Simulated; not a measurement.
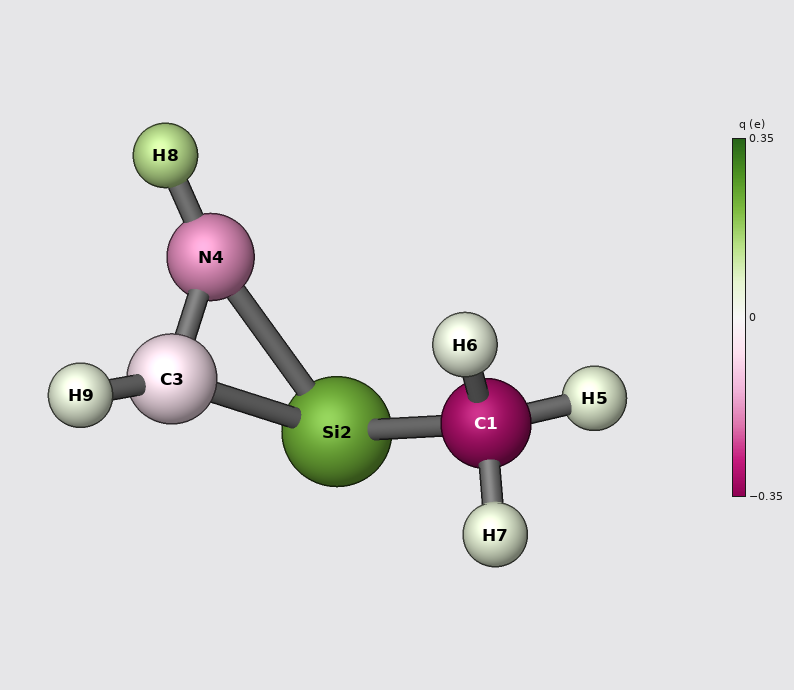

Atoms are coloured by their Mulliken charges. The computed structure is the end point of a PBE-D4/def2-SVP optimisation. No frequency run is at hand to confirm it as a minimum. Level of theory: RKS PBE-D4/def2-SVP.

> Which atom carries the highest charge (most positive or least negative)?

Si2 (0.23 e).

> And the lowest?

C1 (−0.31 e).

Give the Mulliken charges atom by atom.

| atom | value (e) |
| --- | --- |
| C1 | −0.31 |
| Si2 | 0.23 |
| C3 | −0.06 |
| N4 | −0.18 |
| H5 | 0.06 |
| H6 | 0.04 |
| H7 | 0.05 |
| H8 | 0.13 |
| H9 | 0.04 |

Mulliken values depend strongly on the basis set and can even reverse the polarity of a bond.

Run time: the run behind this (9 atoms in its input) needed 60 s on 2 threads of Intel Xeon Platinum 8488C. The host was shared, so the time is rough. The program was a development build.
